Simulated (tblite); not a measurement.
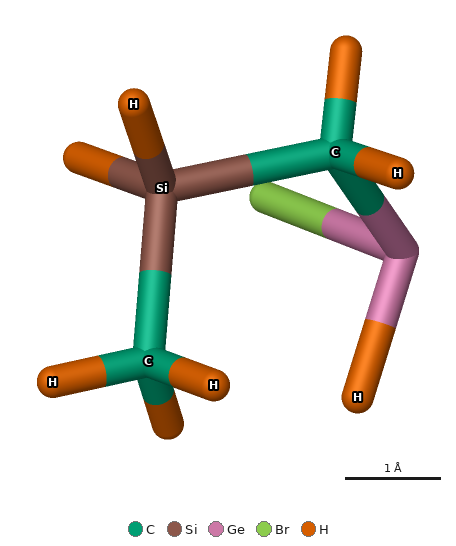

The structure (stick view, seen at a tilt). Sticks mark near contacts.

**Dissociation calculation of C$_{2}$H$_{8}$BrGeSi**

The run: dissociation calculation of C$_{2}$H$_{8}$BrGeSi, multiplicity 2. Method and program: GFN1-xTB, U-SCC, GB solvent (tblite 0.8.0).

The geometry comes from this level: GFN2-xTB.

What the program printed
```
whole molecule: E = -15.94773918 Eh
fragment a: Si C Ge Br H H H H H   fragment b: C H H H
a(+0, 0) + b(+0, 1): E(a) = -12.135450, E(b) = -3.634981 Eh, snapping energy 111.263 kcal/mol
a(+1, 1) + b(-1, 0): E(a) = -11.782858, E(b) = -4.878041 Eh, snapping energy -447.515 kcal/mol
a(-1, 1) + b(+1, 0): E(a) = -12.471076, E(b) = -3.163615 Eh, snapping energy 196.441 kcal/mol
```

The run was set up as follows.

The input (run.py)
```python
# GFN1-xTB bond snapping energies
import json
import numpy as np
from tblite.interface import Calculator
from rdkit import Chem

mol = Chem.MolFromMolFile("molecule.sdf", removeHs=False, sanitize=False)
symbols = [a.GetSymbol() for a in mol.GetAtoms()]
numbers = np.array([a.GetAtomicNum() for a in mol.GetAtoms()])
positions = mol.GetConformer().GetPositions() / 0.529177210903

def run(atoms, charge, uhf):
    calculator = Calculator("GFN1-xTB", numbers[atoms], positions[atoms], charge=charge, uhf=uhf)
    calculator.set("verbosity", 0)
    calculator.add("spin-polarization", 1.0)
    calculator.add("gb-solvation", 80.2, "still")
    return calculator.singlepoint()

sp = run(list(range(len(numbers))), 0, 1)
a, b = [1, 2, 3, 4, 8, 9, 10, 11, 12], [0, 5, 6, 7]  # atoms on either side of the bond
channels = [[0, 0, 0, 1], [1, 1, -1, 0], [-1, 1, 1, 0]]  # charge and unpaired electrons of a, then of b
print(f"whole molecule: E = {sp.get('energy'):.8f} Eh")
print("fragment a:", " ".join(symbols[i] for i in a), "  fragment b:", " ".join(symbols[i] for i in b))
de = []
for qa, na, qb, nb in channels:
    ea, eb = run(a, qa, na).get("energy"), run(b, qb, nb).get("energy")
    de.append(float(ea + eb - sp.get("energy")))
    print(f"a({qa:+d}, {na}) + b({qb:+d}, {nb}): E(a) = {ea:.6f}, E(b) = {eb:.6f} Eh, snapping energy {de[-1] * 627.5095:.3f} kcal/mol")
out = {k: np.asarray(sp.get(k)).tolist() for k in ("energy", "gradient", "charges", "dipole", "orbital-energies", "orbital-occupations")}
out.update(symbols=symbols, positions=(positions * 0.529177210903).tolist(), snap=de)
json.dump(out, open("results.json", "w"))
```

File molecule.sdf
```

     RDKit          3D

 13 12  0  0  0  0  0  0  0  0999 V2000
   -1.4085    0.5698    0.9561 C   0  0  0  0  0  0  0  0  0  0  0  0
    0.3497    0.9793    0.3804 Si  0  0  0  0  0  4  0  0  0  0  0  0
    1.2983   -0.6486    0.0584 C   0  0  0  0  0  0  0  0  0  0  0  0
    0.5256   -1.8200   -1.4296 Ge  0  0  0  0  0  3  0  0  0  0  0  0
    0.5473   -0.4432   -3.3272 Br  0  0  0  0  0  0  0  0  0  0  0  0
   -1.9427    1.4740    1.2302 H   0  0  0  0  0  0  0  0  0  0  0  0
   -1.4064   -0.0868    1.8227 H   0  0  0  0  0  0  0  0  0  0  0  0
   -1.9770    0.0781    0.1704 H   0  0  0  0  0  0  0  0  0  0  0  0
    0.3382    1.7968   -0.8348 H   0  0  0  0  0  0  0  0  0  0  0  0
    1.1007    1.6592    1.4485 H   0  0  0  0  0  0  0  0  0  0  0  0
    2.3324   -0.4335   -0.2130 H   0  0  0  0  0  0  0  0  0  0  0  0
    1.3237   -1.2660    0.9554 H   0  0  0  0  0  0  0  0  0  0  0  0
   -1.0813   -1.8589   -1.2174 H   0  0  0  0  0  0  0  0  0  0  0  0
  2  1  1  0
  3  2  1  0
  4  3  1  0
  5  4  1  0
  6  1  1  0
  7  1  1  0
  8  1  1  0
  9  2  1  0
 10  2  1  0
 11  3  1  0
 12  3  1  0
 13  4  1  0
M  RAD  1   4   2
M  END
$$$$
```

Launched with:
```bash
python run.py
```

Key numbers

| quantity | value |
| --- | --- |
| outcome | converged |
| total energy | −15.947739 hartree |
| basis functions | 51 |
| largest force | 1.487 eV/Å |
| dipole moment | 3.33 D |
| hardware | 1 thread of Intel Xeon @ 2.50GHz (Skylake/Cascade Lake), 189 GiB of memory available, shared host |
| peak memory | 0.069 GiB |

Remarks

These settings are looser than, or depart from, a standard set-up, so the numbers are not reference values for this system. The record of the run, not the program, notes: collapsed solution.

Timing: the tblite run behind this (13 atoms in its input) needed 0.45 s (wall time) on one thread of Intel Xeon at 2.5 GHz (Skylake/Cascade Lake). The machine was shared with other jobs, which can slow a run.
